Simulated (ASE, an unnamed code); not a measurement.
# How settings change the result for 1/2<111> screw dislocation dipole in a Li-Mo solid solution (120 atoms), part 2 of 2

Aim: see how far forces, energy and pressure of 1/2<111> screw dislocation dipole in a Li-Mo solid solution (120 atoms) move when the settings change, and what each change costs. A setting counts as converged where the r.m.s. difference of forces stays under 1 % of the r.m.s. force.

unnamed code; Kohn-Sham DFT, PBE, PAW (set soft_2), plane waves.

The cell: 98 Li and 22 Mo. The cell is under 6 Å thick along one periodic direction. The host structure and its lattice constant were typed by rule, without a check against the phase diagram.

So far. Step 3 (Functional BLYP): Forces differ from the reference by 69 meV/Å r.m.s., 13 % of their size; the pressure by +0.66 GPa.

### 4. Cutoff 250 eV

A lower cutoff means fewer plane waves; the question is what that does to the forces. It goes from 420 to 250 eV.

This step: Kohn-Sham DFT, PBE, PAW (set soft_2), plane waves (unnamed code).

The input, input.yaml:

```yaml
crystal:
  lattice:
    - [33.74221, 0.0, 0.0]
    - [0.0, 24.35134, -1.4912]
    - [0.0, 0.0, 2.98242]
  atoms:
    [... the 120 atom lines of step 2 ...]
kpoints:
  mp_grid: { grid: [1, 1, 7] }
hamiltonian:
  xc: pbe
scf:
  occupations: { method: methfessel_paxton, width: 0.15 }
output:
  forces: true
  stress: true
  populations: intrinsic
  dos:
    method: { smearing: { sigma: 0.15 } }
    de: 0.1
    projected: { site_lists: { Li: [Li], Mo: [Mo] } }
  eigenvalues: true
basis:
  ecutwfc: "250 eV"
```

Command:

```console
> dft run input.yaml --threads 4 --pin off --max-ram 8192MiB --backend cpu --events-out ev --progress --plain --runs-dir out
```

Numbers of over 12 decimals in the logs are rounded to 6 here.

Log:

```text
Warning: basis.ecutwfc = 250 eV is below the records' recommended 420 eV, and the density's cutoff is lower with it unless basis.ecutrho_ratio is high enough to keep the records' density cutoff: compare with a run at a higher cutoff
[...]
Crystal: 120 atoms, lattice volume = 2450.559 Å³
Basis set: ecut = 250 eV, 21895 PW (Γ), exchange–correlation on 360×256×32 points (8 copies of the dense FFT grid, shifted against one another)
Bands: 421, of which v1, the nominal top of the filled ones, is band 301 counted from 1 (300 counted from 0)
Symmetry: 1 space group operations
[...]
k-points: 4 of 7 (time reversal used)
[...]
SCF iter   1: F=—  HF=-129029.190905 eV  |F-HF|=—  |Δ(HF+E_count)|=         —  Δρ=9.72e-3  dr2=1.32e1  ethr=1.77e-3  ⟨swp⟩=9.0  Hψ=7084  notcnv=0
[...]
SCF iter  12: F=-129028.906949 eV  HF=-129028.906949 eV  |F-HF|=1.20e-8  |Δ(HF+E_count)|=   6.66e-9  S|Δr|=    0.00e0  Δρ=7.10e-7  dr2=1.88e-8  ethr=1.66e-11  ⟨swp⟩=9.2  Hψ=5725  notcnv=0
SCF 1 converged in 12 iterations: F = -129028.906949 eV  dr2 = 1.88e-8
[...]
SCF converged after 12 iterations
[...]
Free energy (F): -129028.906949 eV
[...]
Internal energy: -129028.858055 eV  (E = F + TS)
E sigma→0 (E₀):  -129028.894726 eV
Entropy (-TS):   -0.048894 eV (-0.407 meV/atom)
Fermi energy:    3.378171 eV
[...]
--- Forces (eV/Å), atoms counted from 1 ---
  atom   1  Li    -0.23015200     0.22858922    -0.10173662
  atom   2  Li     0.37798817    -0.11971060    -0.05335467
  atom   3  Li    -0.08414939    -0.04358720     0.00638968
  atom   4  Li     0.02545635    -0.02149842     0.01946062
  atom   5  Li    -0.01977909     0.00165943    -0.02906551
  atom   6  Mo     0.45451029     0.64896549     0.64969226
  atom   7  Mo    -2.62356403     1.84688744     0.07614883
  atom   8  Mo     1.11949906     1.35056060     0.58439745
  atom   9  Mo    -1.33382687     1.24495457    -0.59433981
  atom  10  Li    -0.13660803     0.38031772     0.04359349
  atom  11  Li    -0.01024028     0.04011862     0.01210207
  atom  12  Li     0.13910291     0.21294251     0.07579598
  atom  13  Li     0.01706108     0.43494025    -0.02230458
  atom  14  Li     0.14193446    -0.30138073     0.07520073
[...]
atom 119  Li     0.00911472     0.02713789     0.00101225
  atom 120  Li     0.14156482     0.21090266     0.08779432
  max |Σ_I F_I| component: 1.53e-4 eV/Å
--- Stress (GPa, compression-positive) ---
       -5.398940       0.680875      -0.088338
        0.680875      -4.747541      -0.216700
       -0.088338      -0.216700     -10.603023
  P = ⅓ Tr σ = -6.9165 GPa (-69.165 kbar)
--- Band table (eV) ---
[...]
--- intrinsic populations: 120 sites ---
  site symbol       q [e]
     0     Li      2.8421
     1     Li      2.8211
     2     Li      2.9755
[...]
119     Li      2.8263
  spilling = -0.000000 (of n_electrons = 602.000000)
```

Run time: 3.7 min. Hardware: 4 threads of Arm Neoverse V2, shared host; peak memory 5.1 GiB.

The program notes that the cutoff lies under the one recommended for these potentials.

Forces differ from the reference by 16 meV/Å r.m.s., 3.1 % of their size, over a tolerance of 1 %; the energy by +125 meV/atom and the pressure by -0.13 GPa. The setting is coarser than the default on purpose.

### 5. Γ point alone

Dropping to Γ tests how far the cell itself samples the zone.

input.yaml, the sections that differ from step 4:

```yaml
kpoints:
  mp_grid: { grid: [1, 1, 1] }
output:
  forces: true
  stress: true
  populations: intrinsic
  dos:
    method: { smearing: { sigma: 0.08 } }
    de: 0.1
    projected: { site_lists: { Li: [Li], Mo: [Mo] } }
  eigenvalues: true
# crystal, hamiltonian, scf: as in step 4
# basis: removed
```

Log:

```text
[...]
Crystal: 120 atoms, lattice volume = 2450.559 Å³
Basis set: ecut = 420 eV, 47453 PW (Γ), exchange–correlation on 480×360×40 points (8 copies of the dense FFT grid, shifted against one another)
Bands: 421, of which v1, the nominal top of the filled ones, is band 301 counted from 1 (300 counted from 0)
Symmetry: 1 space group operations
[...]
k-points: 1
[...]
SCF iter   1: F=—  HF=-129167.037778 eV  |F-HF|=—  |Δ(HF+E_count)|=         —  Δρ=4.55e-2  dr2=1.99e2  ethr=1.77e-3  ⟨swp⟩=9.0  Hψ=1793  notcnv=0
[...]
SCF iter  12: F=-129158.027864 eV  HF=-129158.027864 eV  |F-HF|=1.89e-8  |Δ(HF+E_count)|=   3.03e-9  S|Δr|=    0.00e0  Δρ=3.87e-7  dr2=2.08e-8  ethr=1.66e-11  ⟨swp⟩=10.0  Hψ=1567  notcnv=0
SCF 1 converged in 12 iterations: F = -129158.027864 eV  dr2 = 2.08e-8
[...]
SCF converged after 12 iterations
[...]
Free energy (F): -129158.027864 eV
[...]
Internal energy: -129158.019815 eV  (E = F + TS)
E sigma→0 (E₀):  -129158.025852 eV
Entropy (-TS):   -0.008049 eV (-0.067 meV/atom)
Fermi energy:    2.683628 eV
[...]
--- Forces (eV/Å), atoms counted from 1 ---
  atom   1  Li    -0.08987579    -0.08299333    -0.01529928
  atom   2  Li     0.02009857    -0.03369361     0.01619470
  atom   3  Li    -0.09860427    -0.02362693     0.00318924
  atom   4  Li     0.05754774    -0.03418060     0.01419972
  atom   5  Li    -0.05279032    -0.00275362    -0.01420486
  atom   6  Mo    -0.01547622     0.04744153     1.13396333
  atom   7  Mo    -0.74632194     0.78389910    -0.03702338
  atom   8  Mo     0.74653309     0.22054321     1.17996868
  atom   9  Mo    -0.95067824     0.09657083    -1.19807452
  atom  10  Li     0.20701284    -0.14956123     0.00368673
  atom  11  Li     0.02873698     0.03993084     0.00804544
  atom  12  Li    -0.03529648    -0.03685605    -0.00014826
  atom  13  Li     0.03511501    -0.10306741     0.00034568
  atom  14  Li    -0.07477359    -0.01902881     0.00379696
[...]
atom 119  Li     0.06112373     0.01913422    -0.00014022
  atom 120  Li     0.00325883    -0.05215950     0.00831972
  max |Σ_I F_I| component: 1.16e-4 eV/Å
--- Stress (GPa, compression-positive) ---
        0.765696       0.256172      -0.107251
        0.256172       0.822642      -0.347388
       -0.107251      -0.347388     -28.851349
  P = ⅓ Tr σ = -9.0877 GPa (-90.877 kbar)
--- Band table (eV) ---
[...]
--- intrinsic populations: 120 sites ---
  site symbol       q [e]
     0     Li      2.9757
     1     Li      2.9227
     2     Li      2.9800
[...]
119     Li      2.8937
  spilling = 0.000000 (of n_electrons = 602.000000)
```

The job ended after 51 s (4 threads; peak memory 3.1 GiB).

Forces differ from the reference by 385 meV/Å r.m.s., 73 % of their size, far over a tolerance of 1 %; the energy by -951 meV/atom and the pressure by -2.3 GPa. The setting is coarser than the default on purpose.

### 6. Support functions medium

The cell is solved in localised support functions. The level medium gives here a grid of 144×108×18 points and a radius of 4.09 Å.

This step: Kohn-Sham DFT, PBE, PAW (set soft_2), localised support functions (medium) (unnamed code).

input.yaml, the sections that differ from step 5:

```yaml
kpoints:
  mp_grid: { grid: [1, 1, 7] }
scf:
  occupations: { method: methfessel_paxton, width: 0.15 }
  eigensolver: { kind: { support_functions: { accuracy: medium } } }
  max_iter: 150
output:
  forces: true
  stress: true
# crystal, hamiltonian: as in step 5
```

Log:

```text
Warning: scf.eigensolver.kind.support_functions: disabling space-group detection — the functions' gradient is summed over unrotated k-points, so no spatial operation reduces the k-mesh or symmetrises the density; time reversal is kept, so that k and −k are solved as one point where they differ and the mesh holds both, and exact exchange and, on two spinor components, a DFT+U term hold to it where the run has them: [...]
settings of this run that can trade accuracy for cost: scf.eigensolver.kind.support_functions [...]
[...]
Crystal: 120 atoms, lattice volume = 2450.559 Å³
Basis set: ecut = 420 eV, 47453 PW (Γ), exchange–correlation on 480×360×48 points (8 copies of the dense FFT grid, shifted against one another)
Bands: 362, of which v1, the nominal top of the filled ones, is band 301 counted from 1 (300 counted from 0)
Symmetry: 1 space group operations
k-points: 4 of 7 (time reversal used)
[...]
Eigensolver: Support functions (medium, 144×108×18 points, laid for a spacing of at most 0.246777 Å, radius 4.086397 Å, 2 species' potentials softened for the grid, 2 wholly corrected for its errors in the mean over positions, 2 with the egg-box correction, energy correction by stochastic trace)
[...]
SCF iter   1: F=—  HF=-129247.665011 eV  |F-HF|=—  |Δ(HF+E_count)|=         —  Δρ=1.36e-1  dr2=4.43e3  ethr=1.00e-1
[...]
SCF iter  12: F=—  HF=-129043.905883 eV  |F-HF|=—  |Δ(HF+E_count)|=   3.49e-3  S|Δr|=    0.00e0  Δρ=1.70e-5  dr2=1.16e-5  ethr=5.90e-9  κ⁻¹=2.4e-6(r=7)
SCF iter  13: F=-129043.908737 eV  HF=-129043.908738 eV  |F-HF|=1.01e-6  |Δ(HF+E_count)|=   2.86e-3  S|Δr|=    0.00e0  Δρ=4.61e-6  dr2=1.35e-6  ethr=1.93e-9
SCF 1 converged in 13 iterations: F = -129043.942652 eV  dr2 = 1.35e-6
[...]
SCF converged after 13 iterations
[...]
Free energy (F): -129043.942652 eV
[...]
Internal energy: -129043.895152 eV  (E = F + TS)
E sigma→0 (E₀):  -129043.930777 eV
Entropy (-TS):   -0.047500 eV (-0.396 meV/atom)
Fermi energy:    3.375211 eV
[...]
Σ components = -129043.942652   (vs F -129043.942652, Δ=0.00e0)
--- Forces (eV/Å), atoms counted from 1 ---
  atom   1  Li    -0.22856887     0.22677299    -0.10497769
  atom   2  Li     0.37659871    -0.11937983    -0.05708704
  atom   3  Li    -0.08459730    -0.04254115     0.00638327
  atom   4  Li     0.02556647    -0.02059732     0.01862281
[...]
atom 120  Li     0.14035083     0.20911876     0.09110767
  max |Σ_I F_I| component: 8.67e-3 eV/Å
--- Stress (GPa, compression-positive) ---
       -5.292035       0.661052      -0.078397
        0.661049      -4.687554      -0.204631
       -0.078406      -0.204631     -10.372879
  P = ⅓ Tr σ = -6.7842 GPa (-67.842 kbar)
--- Band table (eV) ---
[...]
guard bands above this table: 25 of the run's 362 bands (output.publish_guard_bands: true publishes all)
[...]
```

The job ended after 4.6 min (4 threads; peak memory 4.3 GiB; 18 min of CPU time).

The program notes that the band table was not solved further than the SCF left it and it switched symmetry off.

Keys that differ from the reference: support_functions.accuracy = "medium" and scf.max_iter = 150.

Forces differ from the reference by 0.36 meV/Å r.m.s., 0.068 % of their size, well within a tolerance of 1 %; the energy by -0.34 meV/atom.

### 7. All settings compared

Differences are against the plane-wave reference (Kohn-Sham DFT, PBE, PAW (set soft_2), plane waves), whose r.m.s. force component is 0.528 eV/Å. Energies are set beside the reference only for runs with its functional, potentials and electron count. The program adds a Pulay correction for the finite basis to its stress, so pressure follows the cutoff otherwise than in a code without one. Times are for 4 threads of Arm Neoverse V2, shared host. The reference's time includes the DOS, ELF and grids, which some other runs skip.

```tsv
run	Δ force, r.m.s. (meV/Å)	share of r.m.s. force (%)	Δ energy (meV/atom)	Δ pressure (GPa)	cycles	time	host memory (GiB)
reference	-	-	-	-	11	12 min	6.3
functional BLYP	68.6	13.0	-	0.659	13	12 min	6.3
cutoff 250 eV	16.1	3.05	125	-0.130	12	3.7 min	5.1
Γ point alone	385	73.0	-951	-2.30	12	51 s	3.1
support functions medium	0.359	0.0681	-0.341	0.0021	13	4.6 min	4.3
```

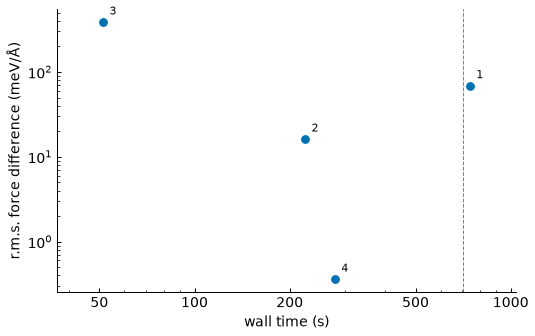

Force difference from the reference against wall time; the dashed line marks the reference's time. Points: 1 functional BLYP; 2 cutoff 250 eV; 3 Γ point alone; 4 support functions medium.

### 8. The reference in detail

The comparisons rest on this run, so its electronic structure is set out here.

Length of the force by element:

```tsv
element	coordination	atoms	mean length of the force (eV/Å)	spread	least	most
Li	all	98	0.247	0.163	0.0104	0.549
Mo	all	22	1.73	1.09	0.0882	3.51
```

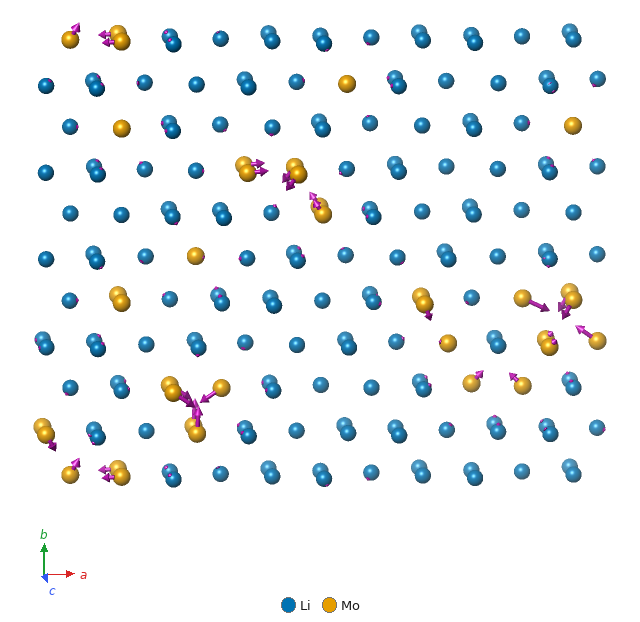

Forces as arrows; the longest in the cell is 3.51 eV/Å. Drawn is a slice 4 Å thick, seen along the normal of the ab plane.

States in the cell by windows of 1 eV, zero at the Fermi level; the larger projections on atomic orbitals stand beside the total:

```tsv
from (eV)	to (eV)	total	Mo d	Li s	Mo s
-10	-5	0.0	0.0	0.0	0.0
-5	-4	1.9	0.1	0.5	1.3
-4	-3	10.8	0.6	5.6	4.4
-3	-2	35.9	10.3	18.8	6.3
-2	-1	85.3	51.0	28.0	4.1
-1	0	90.9	53.7	25.0	4.6
0	1	89.1	46.0	19.5	3.0
1	2	73.1	37.5	13.0	2.3
2	3	43.6	11.4	8.9	1.8
```

The curve was stored every 0.100 eV, coarse against its broadening of 0.08 eV, so these counts are rough.

The stored curve holds about 225 of the 602 electrons; the rest, give or take the few that broadening carries across the Fermi level, lie in deeper levels below its range.

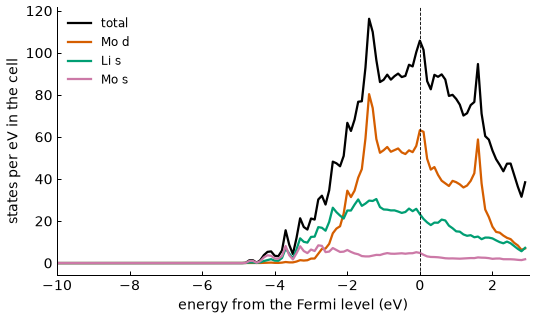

Total and projected density of states, with the broadening of the input.

The levels nearest the highest filled one (over half full), pooled over k-points and spins:

```tsv
level less the highest filled one (eV)	occupation
-0.0279	1.32
-0.0217	1.26
-0.0207	1.25
-0.0193	1.23
-0.0162	1.20
0	1.01
0.0041	0.969
0.006	0.947
0.0095	0.908
0.0106	0.896
0.0158	0.838
0.0176	0.818
```

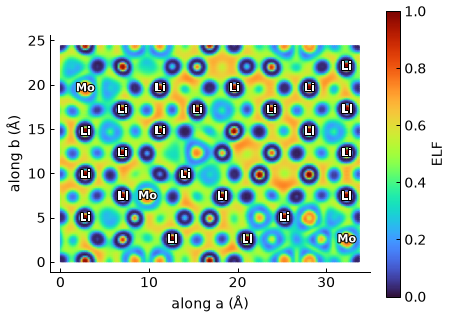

ELF in the ab plane at fractional z = 0.442, with atoms of Li and Mo within 0.2 Å of it. It is the smooth field of the valence electrons, not physical close to the nuclei. The map starts off the cell's origin, so that atoms lie inside it.

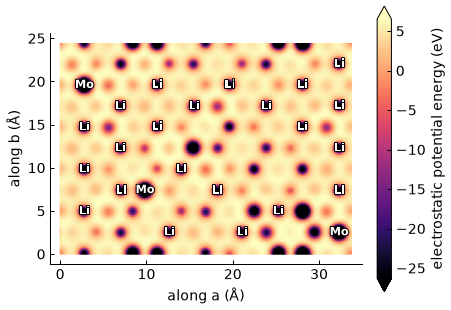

Electrostatic potential energy in the ab plane at fractional z = 0.442, with atoms of Li and Mo within 0.2 Å of it. With pseudopotentials it is smooth inside the atoms' cores, unlike the true potential. The map starts off the cell's origin, so that atoms lie inside it.

Within 0.4 eV of the Fermi level the largest share is Mo d (67 % of the projected weight).

### 9. Distances and neighbours

Bonds and neighbours are counted at the geometry of the runs.

Density 1.89 g/cm³, 20.42 Å³ an atom.

g(r), total and by pair (bins of 0.2 Å):

```tsv
r (Å)	total	Li-Li	Li-Mo	Mo-Mo
2.70	0.02	0.00	0.06	0.00
2.90	5.32	5.72	3.40	14.65
3.10	1.98	2.10	1.65	2.56
3.30	1.28	1.26	1.23	2.18
3.50	2.58	2.73	2.17	3.29
3.70	0.19	0.17	0.27	0.00
3.90	0.04	0.01	0.12	0.00
4.10	0.01	0.01	0.00	0.00
4.30	0.02	0.00	0.07	0.00
4.50	0.07	0.06	0.09	0.00
4.70	0.57	0.55	0.55	1.25
4.90	3.11	3.19	3.00	2.37
5.10	0.34	0.33	0.28	1.10
5.30	0.11	0.08	0.18	0.14
5.50	0.94	0.89	0.97	1.45
5.70	3.75	3.85	3.61	2.84
5.90	2.30	2.40	1.80	4.70
6.10	0.61	0.58	0.69	0.43
6.30	0.08	0.08	0.10	0.00
6.50	0.09	0.08	0.09	0.28
6.70	0.27	0.27	0.29	0.09
6.90	0.52	0.51	0.54	0.42
7.10	0.30	0.28	0.31	0.40
7.30	0.51	0.50	0.52	0.67
7.50	3.01	3.02	3.03	2.74
7.70	2.15	2.23	2.00	1.90
7.90	0.79	0.73	0.93	0.84
```

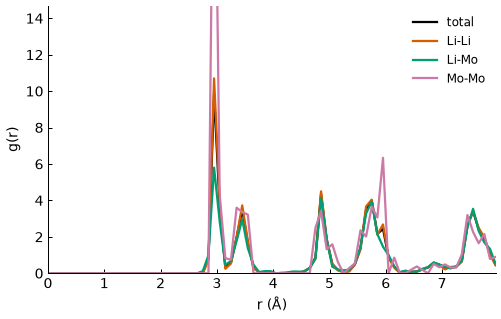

Pair distribution functions, with peaks cut at 14.

Local excerpt of 11 atoms (numbers count through the whole input) about Mo20, which bears the longest force; x, y, z are measured from there.

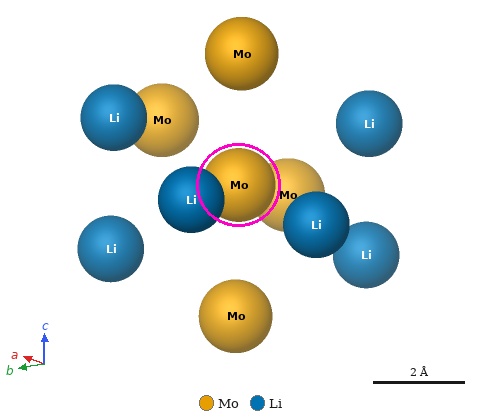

The atoms of the table, within 3.3 Å (arrows a, b, c point along x, y, z); some may hide others; the central atom is ringed.

```tsv
atom	x	y	z	distance (Å)	Fx	Fy	Fz (eV/Å)
Mo20	0.00	0.00	0.00	0.00	3.18	-1.49	0.08
Li41	-1.43	2.41	0.30	2.82	0.07	-0.03	0.09
Li19	-2.83	0.01	-0.30	2.85	-0.21	-0.24	-0.10
Mo21	2.78	0.02	0.88	2.91	-1.16	-2.20	-0.51
Mo6	1.37	-2.44	-0.86	2.93	0.45	0.62	0.57
Mo20	0.00	0.00	-2.98	2.98	3.18	-1.49	0.08
Mo20	0.00	0.00	2.98	2.98	3.18	-1.49	0.08
Li17	1.39	2.44	-1.42	3.15	-0.06	-0.39	0.08
Li24	-1.45	-2.47	1.37	3.18	0.17	-0.03	0.04
Li17	1.39	2.44	1.56	3.22	-0.06	-0.39	0.08
Li24	-1.45	-2.47	-1.61	3.29	0.17	-0.03	0.04
```

### 10. What came out

| Item | Value |
| --- | --- |
| free energy per atom | -1075.3658 eV/atom |
| density | 1.891 g/cm³ |
| pressure | -6.786 GPa |
| r.m.s. force component | 0.5279 eV/Å |
| wall time of the 5 DFT runs | 33 min |

**Reading.** No finished run tests a higher cutoff or a denser k-mesh on its own, so convergence there is open, and in a cell without a clear gap sampling can be the largest error. Of the numerical variants, support functions medium (0.068 %) stays within 1 % of the reference; cutoff 250 eV (3.1 %) and Γ point alone (73 %) lie over 1 %. The change to functional BLYP moves the forces by 69 meV/Å r.m.s. (13 %). Differences between support functions and plane waves include what basis error the plane-wave run still has.

48 levels are partly filled, by over 2 % (on the run's k-points), as in a metal.

What to keep in mind: The geometry was built by rule, was displaced at random and isn't relaxed at this level: its force components are 0.53 eV/Å r.m.s. The stress is far from hydrostatic: its diagonal is -5.3, -4.7, -10.4 GPa, compression counted positive. The pressure of -6.8 GPa means that a free cell would contract at this level.

[Logs are printed without paths, hosts, clocks, repeated set-up lines and the standing remarks that a program may print on its own settings, such as how far it seeks lower states.]

[Hosts, paths, dates, database ids (printed as entryN), source tags and the programs' standing remarks are cut or masked in the printed files.]
